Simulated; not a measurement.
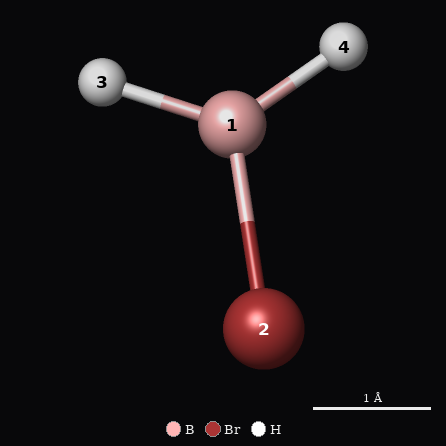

The geometry was computed by an optimisation with PBE0-D4/def2-TZVP.

**Describe the coordination of atom 1.**

B1 has 3 neighbours (Br2 at 1.89, H3 at 1.19, H4 at 1.19 Å); the arrangement is trigonal planar.

Time and hardware: the PBE0-D4/def2-TZVP relaxation behind this (4 atoms in its input) took 2.9 s (wall time) on 4 threads of Arm Neoverse V2. The host was shared, and the program was a development build.
